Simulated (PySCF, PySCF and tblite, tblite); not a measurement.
# C₆H₉F₃O: telling isomers apart by computed NMR, part 2 of 4

PySCF and tblite. Atoms count from 0. The steps go on from the part before.

### Step 6. GFN2-xTB relaxation, isomer B, conformer 1

What the job is given:

```
{"job": {"xc": "GFN2-xTB", "basis": "xTB", "kind": "relax"}, "charge": 0, "multiplicity": 1}
F      2.398200    -0.366400     1.253200
C      2.108100    -0.469800    -0.071400
F      2.459000    -1.727400    -0.447900
F      2.914600     0.393700    -0.735200
C      0.651400    -0.192700    -0.352600
C     -0.267900    -1.192900     0.351300
C     -1.724500    -0.820900     0.141900
O     -1.964300     0.515500     0.587600
C     -1.213600     1.468900    -0.152900
C      0.269600     1.239500     0.040800
H      0.498100    -0.300700    -1.444000
H     -0.047600    -1.182500     1.430900
H     -0.083600    -2.208500     0.002300
H     -2.360700    -1.492000     0.729300
H     -2.020600    -0.915700    -0.904200
H     -1.502100     1.424600    -1.200400
H     -1.490900     2.468900     0.218700
H      0.524400     1.396500     1.092300
H      0.842600     1.970900    -0.547200
```

Output:

```text
step      E/eV     max force
  0    -972.20675    0.972
  1    -972.25562    0.331
  2    -972.26816    0.276
  3    -972.27796    0.196
  4    -972.28208    0.147
  5    -972.28646    0.184
  6    -972.28908    0.131
  7    -972.29042    0.059
  8    -972.29086    0.035
  9    -972.29086    0.035
 10    -972.29099    0.031
 11    -972.29133    0.026
 12    -972.29145    0.029
 13    -972.29166    0.025
 14    -972.29174    0.020
 15    -972.29182    0.019
 16    -972.29192    0.026
 17    -972.29204    0.030
 18    -972.29215    0.031
 19    -972.29225    0.024
 20    -972.29234    0.025
 21    -972.29245    0.027
 22    -972.29257    0.025
 23    -972.29269    0.025
 24    -972.29281    0.028
 25    -972.29292    0.033
 26    -972.29302    0.032
 27    -972.29309    0.024
 28    -972.29314    0.015
 29    -972.29320    0.022
 30    -972.29326    0.023
 31    -972.29330    0.017
 32    -972.29333    0.014
 33    -972.29337    0.013
 34    -972.29341    0.016
 35    -972.29345    0.014
 36    -972.29348    0.010
 37    -972.29350    0.009
 38    -972.29351    0.007
 39    -972.29352    0.006
 40    -972.29352    0.004
 41    -972.29352    0.004
```

The energy fell by 0.087 eV, and the atoms moved 0.04 Å (root mean square).

**GFN2-xTB relaxation, isomer B, conformer 2**

What the job is given:

```
{"job": {"xc": "GFN2-xTB", "basis": "xTB", "kind": "relax"}, "charge": 0, "multiplicity": 1}
F     -1.373900    -2.388300    -0.469800
C     -1.338600    -1.034300    -0.586900
F     -2.589600    -0.609500    -0.773400
F     -0.625200    -0.738200    -1.693000
C     -0.745500    -0.419700     0.690300
C      0.665000    -0.941400     0.967400
C      1.721500    -0.285500     0.076100
O      1.654200     1.135600     0.189200
C      0.400900     1.646700    -0.254400
C     -0.739400     1.114200     0.618700
H     -1.396800    -0.719700     1.513700
H      0.711900    -2.034300     0.877700
H      0.904400    -0.697600     2.024100
H      1.624500    -0.588500    -0.971200
H      2.716600    -0.584900     0.409900
H      0.438500     2.741600    -0.156700
H      0.251700     1.419700    -1.312000
H     -1.700100     1.496100     0.264800
H     -0.589900     1.497300     1.640500
```

Output:

```text
step      E/eV     max force
  0    -972.13676    0.901
  1    -972.17310    0.468
  2    -972.18872    0.226
  3    -972.19552    0.182
  4    -972.19998    0.167
  5    -972.20393    0.163
  6    -972.20741    0.149
  7    -972.20892    0.078
  8    -972.20943    0.042
  9    -972.20979    0.050
 10    -972.21028    0.058
 11    -972.21078    0.056
 12    -972.21113    0.035
 13    -972.21113    0.035
 14    -972.21125    0.031
 15    -972.21143    0.022
 16    -972.21148    0.021
 17    -972.21159    0.022
 18    -972.21169    0.032
 19    -972.21182    0.037
 20    -972.21195    0.034
 21    -972.21210    0.032
 22    -972.21224    0.023
 23    -972.21235    0.021
 24    -972.21244    0.019
 25    -972.21250    0.019
 26    -972.21255    0.016
 27    -972.21259    0.014
 28    -972.21262    0.014
 29    -972.21265    0.012
 30    -972.21268    0.013
 31    -972.21272    0.014
 32    -972.21275    0.013
 33    -972.21278    0.015
 34    -972.21280    0.015
 35    -972.21283    0.012
 36    -972.21286    0.014
 37    -972.21287    0.010
 38    -972.21288    0.005
 39    -972.21289    0.004
 40    -972.21289    0.004
```

Gain 0.076 eV; displacement 0.04 Å root mean square.

### Step 7. Shieldings, isomer B, conformer 1: PBE0/pcSseg-1

What the job is given:

```
{"job": {"xc": "PBE0", "basis": "pcSseg-1", "kind": "nmr", "pop": false}, "charge": 0, "multiplicity": 1}
F      2.420827    -0.377980     1.205627
C      2.101638    -0.476162    -0.092578
F      2.453346    -1.714219    -0.477648
F      2.915851     0.367218    -0.748498
C      0.634391    -0.186309    -0.365634
C     -0.258362    -1.181606     0.380886
C     -1.723290    -0.805219     0.144188
O     -1.998194     0.512966     0.551912
C     -1.224632     1.456108    -0.149149
C      0.275277     1.237990     0.067239
H      0.493133    -0.295079    -1.447537
H     -0.042930    -1.126829     1.449755
H     -0.075056    -2.199748     0.036264
H     -2.383364    -1.443326     0.733644
H     -1.966775    -0.927254    -0.923362
H     -1.452421     1.403349    -1.225798
H     -1.529272     2.432523     0.230612
H      0.505677     1.361254     1.127215
H      0.844351     1.971574    -0.504601
```

Output:

```text
coarse grid: 16440 points
cycle   1  E = -607.8676074370  dE =  1.564e+00  |g| = 9.934e-01  |ddm| = 3.821e+00
cycle   2  E = -607.6973294219  dE =  1.703e-01  |g| = 1.461e+00  |ddm| = 1.543e+00
cycle   3  E = -608.0371843238  dE = -3.399e-01  |g| = 8.418e-02  |ddm| = 1.008e+00
cycle   4  E = -608.0381560557  dE = -9.717e-04  |g| = 4.991e-02  |ddm| = 9.778e-02
cycle   5  E = -608.0386682643  dE = -5.122e-04  |g| = 1.028e-02  |ddm| = 4.549e-02
cycle   6  E = -608.0386843650  dE = -1.610e-05  |g| = 3.392e-03  |ddm| = 8.454e-03
cycle   7  E = -608.0386863958  dE = -2.031e-06  |g| = 4.660e-04  |ddm| = 2.503e-03
final grid: 161616 points
cycle   8  E = -608.1303731238  dE = -7.333e-05  |g| = 1.238e-02  |ddm| = 3.755e-02
cycle   9  E = -608.1303437608  dE =  2.936e-05  |g| = 1.796e-02  |ddm| = 2.033e-02
cycle  10  E = -608.1304034165  dE = -5.966e-05  |g| = 1.219e-03  |ddm| = 1.226e-02
cycle  11  E = -608.1304037081  dE = -2.916e-07  |g| = 3.978e-04  |ddm| = 1.515e-03
cycle  12  E = -608.1304037383  dE = -3.019e-08  |g| = 1.010e-04  |ddm| = 4.323e-04
cycle  13  E = -608.1304037398  dE = -1.519e-09  |g| = 3.204e-05  |ddm| = 9.026e-05
cycle  14  E = -608.1304037400  dE = -1.583e-10  |g| = 6.972e-06  |ddm| = 2.244e-05
converged SCF energy = -608.1304037400

GIAO shielding tensors (ppm)
atom      isotropic    diamagn.    paramagn.     s11        s22        s33       span
  0 F      271.476     474.638    -203.163    187.657    283.862    342.907    155.250
  1 C       50.436     244.290    -193.854     44.522     48.057     58.730     14.208
  2 F      262.497     472.932    -210.435    170.569    268.955    347.968    177.400
  3 F      262.556     472.910    -210.354    170.602    269.103    347.961    177.359
  4 C      142.435     251.423    -108.988    131.048    132.831    163.425     32.377
  5 C      158.027     249.327     -91.300    151.445    157.640    164.998     13.553
  6 C      116.589     244.144    -127.555     91.174    102.043    156.550     65.376
  7 O      286.537     394.804    -108.267    229.115    297.062    333.434    104.319
  8 C      116.580     244.149    -127.569     91.156    102.055    156.529     65.373
  9 C      158.047     249.299     -91.252    151.470    157.650    165.023     13.553
 10 H       29.759      32.725      -2.967     26.601     29.387     33.288      6.687
 11 H       30.074      31.331      -1.257     25.849     29.664     34.708      8.859
 12 H       30.115      31.005      -0.890     25.084     29.274     35.988     10.904
 13 H       27.466      28.191      -0.724     22.617     26.601     33.181     10.565
 14 H       28.319      29.631      -1.312     23.208     28.002     33.747     10.539
 15 H       28.319      29.631      -1.311     23.208     28.003     33.747     10.539
 16 H       27.465      28.188      -0.723     22.614     26.600     33.180     10.566
 17 H       30.074      31.321      -1.246     25.851     29.658     34.714      8.863
 18 H       30.118      30.993      -0.875     25.092     29.260     36.001     10.909
```

Wall time 29 s (1 thread of Arm Neoverse V2, shared host).

Key values: HOMO -7.64 eV, LUMO 1.32 eV; dipole 1.74 D.

### Step 8. Shieldings, isomer B, conformer 2: PBE0/pcSseg-1

What the job is given:

```
{"job": {"xc": "PBE0", "basis": "pcSseg-1", "kind": "nmr", "pop": false}, "charge": 0, "multiplicity": 1}
F     -1.400894    -2.381104    -0.456240
C     -1.341387    -1.041834    -0.564234
F     -2.605881    -0.626066    -0.756386
F     -0.693912    -0.793222    -1.709997
C     -0.736500    -0.412605     0.685236
C      0.676317    -0.940193     0.972484
C      1.726053    -0.254765     0.091496
O      1.664980     1.147394     0.206313
C      0.425191     1.647623    -0.236051
C     -0.733878     1.121104     0.616833
H     -1.410184    -0.734829     1.489075
H      0.717862    -2.020054     0.825958
H      0.907065    -0.723461     2.016825
H      1.599563    -0.551870    -0.959031
H      2.728638    -0.538042     0.417710
H      0.491397     2.733540    -0.144917
H      0.271833     1.390730    -1.293589
H     -1.681517     1.487186     0.220257
H     -0.614550     1.499717     1.633298
```

Output:

```text
coarse grid: 16440 points
cycle   1  E = -607.8646401647  dE =  1.553e+00  |g| = 9.947e-01  |ddm| = 3.783e+00
cycle   2  E = -607.6944697217  dE =  1.702e-01  |g| = 1.463e+00  |ddm| = 1.547e+00
cycle   3  E = -608.0342937200  dE = -3.398e-01  |g| = 8.291e-02  |ddm| = 1.003e+00
cycle   4  E = -608.0352415671  dE = -9.478e-04  |g| = 4.999e-02  |ddm| = 9.476e-02
cycle   5  E = -608.0357586464  dE = -5.171e-04  |g| = 1.009e-02  |ddm| = 4.495e-02
cycle   6  E = -608.0357745510  dE = -1.590e-05  |g| = 3.166e-03  |ddm| = 8.581e-03
cycle   7  E = -608.0357762242  dE = -1.673e-06  |g| = 5.446e-04  |ddm| = 2.572e-03
final grid: 161616 points
cycle   8  E = -608.1272030275  dE = -6.580e-05  |g| = 1.242e-02  |ddm| = 3.401e-02
cycle   9  E = -608.1271715947  dE =  3.143e-05  |g| = 1.825e-02  |ddm| = 2.095e-02
cycle  10  E = -608.1272337016  dE = -6.211e-05  |g| = 1.172e-03  |ddm| = 1.276e-02
cycle  11  E = -608.1272339671  dE = -2.656e-07  |g| = 3.806e-04  |ddm| = 1.420e-03
cycle  12  E = -608.1272339948  dE = -2.770e-08  |g| = 9.320e-05  |ddm| = 4.071e-04
cycle  13  E = -608.1272339961  dE = -1.239e-09  |g| = 3.274e-05  |ddm| = 7.948e-05
cycle  14  E = -608.1272339962  dE = -1.614e-10  |g| = 6.003e-06  |ddm| = 2.337e-05
converged SCF energy = -608.1272339962

GIAO shielding tensors (ppm)
atom      isotropic    diamagn.    paramagn.     s11        s22        s33       span
  0 F      254.370     472.991    -218.620    160.302    255.226    347.582    187.279
  1 C       48.893     242.119    -193.226     43.671     44.155     58.854     15.183
  2 F      254.362     473.077    -218.716    160.290    255.130    347.664    187.375
  3 F      253.177     476.740    -223.563    182.657    262.108    314.766    132.108
  4 C      147.734     251.499    -103.765    138.608    138.997    165.597     26.989
  5 C      159.350     248.210     -88.860    150.548    161.881    165.621     15.074
  6 C      120.280     244.819    -124.539     96.407    103.131    161.304     64.897
  7 O      295.023     394.751     -99.728    240.111    303.549    341.409    101.297
  8 C      120.270     244.863    -124.593     96.395    103.115    161.299     64.904
  9 C      159.360     248.232     -88.872    150.598    161.864    165.618     15.020
 10 H       29.317      31.242      -1.925     25.953     27.315     34.683      8.731
 11 H       30.004      30.454      -0.450     25.146     29.443     35.423     10.277
 12 H       29.876      30.440      -0.564     25.671     27.629     36.329     10.657
 13 H       27.781      29.962      -2.181     23.866     27.928     31.548      7.682
 14 H       27.797      28.366      -0.569     23.012     26.779     33.600     10.589
 15 H       27.795      28.422      -0.626     23.010     26.778     33.598     10.588
 16 H       27.777      29.999      -2.222     23.859     27.927     31.546      7.686
 17 H       30.007      30.516      -0.509     25.151     29.443     35.426     10.274
 18 H       29.876      30.487      -0.611     25.667     27.631     36.330     10.663
```

It took 31 s on 1 thread of Arm Neoverse V2, shared host.

In short: HOMO -7.44 eV, LUMO 1.15 eV; dipole 1.46 D.

### Step 9. The ensemble, isomer B: properties at PBE0/pcSseg-1

What the job is given:

```
{"job": {"study": "conf", "smiles": "FC(F)(F)C1CCOCC1", "search": {"seed": 3233, "n_embed": 60, "ff_keep": 14, "window": 2.5, "nmax": 4, "temps": [250, 298.15, 350], "t_ref": 298.15, "order": 0.0005}, "level": {"nmr": {"xc": "PBE0", "basis": "pcSseg-1"}}, "kind": "conf"}, "charge": 0, "multiplicity": 1}
F      2.420827    -0.377980     1.205627
C      2.101638    -0.476162    -0.092578
F      2.453346    -1.714219    -0.477648
F      2.915851     0.367218    -0.748498
C      0.634391    -0.186309    -0.365634
C     -0.258362    -1.181606     0.380886
C     -1.723290    -0.805219     0.144188
O     -1.998194     0.512966     0.551912
C     -1.224632     1.456108    -0.149149
C      0.275277     1.237990     0.067239
H      0.493133    -0.295079    -1.447537
H     -0.042930    -1.126829     1.449755
H     -0.075056    -2.199748     0.036264
H     -2.383364    -1.443326     0.733644
H     -1.966775    -0.927254    -0.923362
H     -1.452421     1.403349    -1.225798
H     -1.529272     2.432523     0.230612
H      0.505677     1.361254     1.127215
H      0.844351     1.971574    -0.504601
```

Output:

```text
conformer  sym    E(xTB)   E(DFT)   G(298.15 K)  weight  dipole/D
    1     Cs      0.000    0.000    0.000   0.9746    1.740
    2     Cs      1.859    1.699    2.160   0.0254    1.457

mean shielding (ppm) by class
class atoms           250 K   298.15 K      350 K
  0 F  0,2,3        265.351    265.216     265.04
  1 C  1             50.415     50.397     50.374
  2 C  4            142.507     142.57     142.65
  3 C  5,9          158.055    158.071    158.091
  4 C  6,8          116.635    116.678    116.734
  5 O  7            286.653    286.753    286.882
  6 H  10            29.753     29.747     29.741
  7 H  11,17         30.073     30.072     30.071
  8 H  12,18         30.113      30.11     30.107
  9 H  13,16          27.47     27.474     27.478
 10 H  14,15         28.312     28.306     28.298
```

The search (ETKDG and KDG, MMFF94s, GFN2-xTB) embedded 60 structures, kept 5 distinct ones after the force field and 2 after xTB; 2 were carried on (window 2.5 kcal/mol at the search's own energies). Energies: PBE0/pcSseg-1 with D3(BJ).

The conformers at 298 K:

| no. | group | mirror pair | ΔE xTB | ΔE DFT | ΔG | weight (%) | μ (D) | A, B, C (GHz) |
| --- | --- | --- | --- | --- | --- | --- | --- | --- |
| 1 | Cs | no | 0.00 | 0.00 | 0.00 | 97.5 | 1.74 | 2.61, 0.87, 0.76 |
| 2 | Cs | no | 1.86 | 1.70 | 2.16 | 2.5 | 1.46 | 2.31, 1.05, 0.93 |

Energies in kcal/mol. ΔG holds xTB vibrations and rotation, symmetry numbers and mirror pairs.

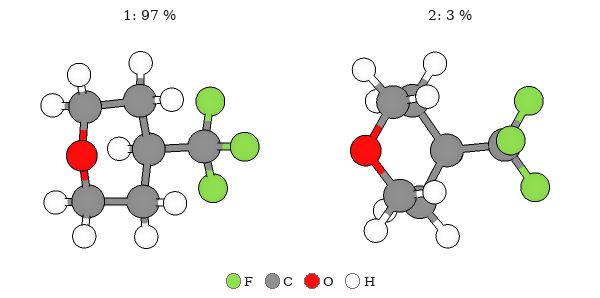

The conformers with their weights.

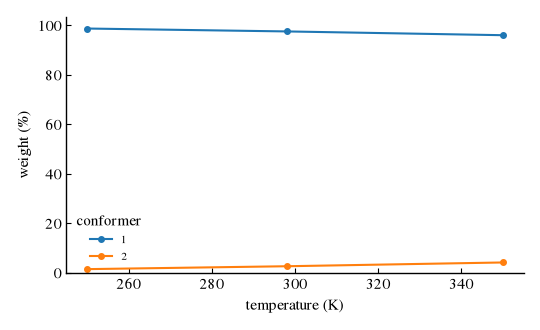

Weights against temperature.

How the weights hang on the way they are made:

| scheme | 1 | 2 | mean μ (D) |
| --- | --- | --- | --- |
| DFT free energy | 97 | 3 | 1.73 |
| DFT energy, symmetry counted | 95 | 5 | 1.73 |
| DFT energy alone | 95 | 5 | 1.73 |
| xTB energy, symmetry counted | 96 | 4 | 1.73 |
| xTB free energy | 98 | 2 | 1.73 |
| lowest conformer only | 100 | 0 | 1.74 |
| equal weights | 50 | 50 | 1.60 |
| conformers found from three starts alone | 100 | 0 | 1.74 |

Shifts against references run at the same level ($^{17}$O H2O 336.1, $^{1}$H TMS 31.72, $^{13}$C TMS 186.9, $^{19}$F CFCl3 170.9 ppm of shielding), by class of atoms, at 298 K:

| atoms | environment | no. 1 | no. 2 | average |
| --- | --- | --- | --- | --- |
| C1 | CF3 carbon | 136.5 | 138.0 | 136.5 |
| C6, C8 | sp3 CH2 bonded to O | 70.3 | 66.7 | 70.2 |
| C4 | sp3 CH in a ring | 44.5 | 39.2 | 44.4 |
| C5, C9 | sp3 CH2 in a ring | 28.9 | 27.6 | 28.9 |
| H13, H16 | hydrogen on an sp3 CH2 bonded to O | 4.25 | 3.94 | 4.24 |
| H14, H15 | hydrogen on an sp3 CH2 bonded to O | 3.40 | 3.92 | 3.41 |
| H10 | hydrogen on an sp3 CH in a ring | 1.96 | 2.40 | 1.97 |
| H11, H17 | hydrogen on an sp3 CH2 in a ring | 1.64 | 1.71 | 1.64 |
| H12, H18 | hydrogen on an sp3 CH2 in a ring | 1.60 | 1.84 | 1.61 |
| F0, F2, F3 | fluorine of a CF3 group | -94.6 | -83.0 | -94.3 |
| O7 | ether oxygen | 49.5 | 41.1 | 49.3 |

Effective distances for nuclear Overhauser effects, ⟨r⁻⁶⟩^(−1/6) over all pairs of two classes (Å): H11···H12 1.99; H13···H14 2.00; H10···H12 2.48; H10···H14 2.60; H11···H13 2.75; H12···H14 2.75; H12···H13 2.84; H10···H11 3.04.

(Continued in part 3 of 4.)
